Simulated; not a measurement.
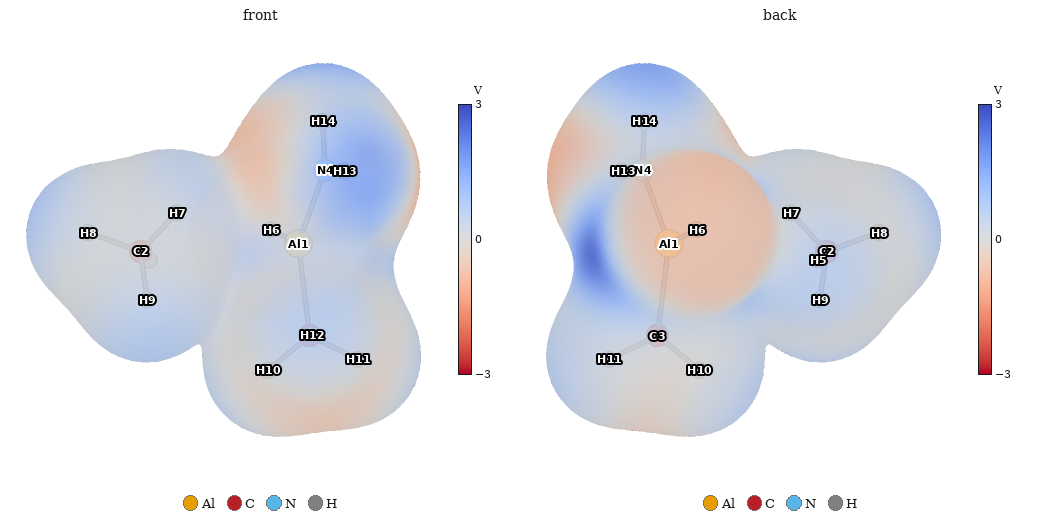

The picture shows: CH6AlN···CH4. The molecular electrostatic potential painted on the density surface at 0.002 e/bohr³, seen from the front and from behind; red is negative and blue positive.

The product side of a reaction path; geometry: PBE0-D4/def2-TZVP.

Level of theory: RKS PBE0-D4/def2-TZVPP.

The calculation's input:

```
crystal:
  periodic: [false, false, false]
  atoms:
    - {symbol: Al, position_ang: [-1.222953, -0.051258, -0.102660]}
    - {symbol: C, position_ang: [1.721850, -0.711643, 1.089610]}
    - {symbol: C, position_ang: [-0.390871, -0.152659, -1.863569]}
    - {symbol: N, position_ang: [-1.447550, 1.527321, 0.671609]}
    - {symbol: H, position_ang: [0.993505, -1.524629, 1.066288]}
    - {symbol: H, position_ang: [-1.813881, -1.305781, 0.671138]}
    - {symbol: H, position_ang: [1.224936, 0.237244, 1.302587]}
    - {symbol: H, position_ang: [2.443563, -0.914327, 1.880695]}
    - {symbol: H, position_ang: [2.235369, -0.650750, 0.130843]}
    - {symbol: H, position_ang: [0.219383, -1.053904, -1.970310]}
    - {symbol: H, position_ang: [-1.151527, -0.191227, -2.650801]}
    - {symbol: H, position_ang: [0.246306, 0.711421, -2.071394]}
    - {symbol: H, position_ang: [-1.150519, 2.410623, 0.289877]}
    - {symbol: H, position_ang: [-1.907513, 1.669570, 1.556089]}
basis:
  gaussian: {orbitals: def2-TZVPP}
hamiltonian: {xc: pbe0, dispersion: d4}
output: {orbitals: {seedname: orbitals}}
```

Launched as:

```sh
dft run in.yaml --threads 4 --pin off --events-out ev --progress --plain --max-ram 9574MiB
```

### Describe the electrostatic potential map.

The most negative region (about −0.9 V) lies over N4, the most positive (about +2.3 V) over Al1.

Cost: the PBE0-D4/def2-TZVPP run behind this (14 atoms in its input) took 8.1 s of wall time on 4 threads of Intel Xeon at 2.5 GHz. The host was shared, and the program was a development build.
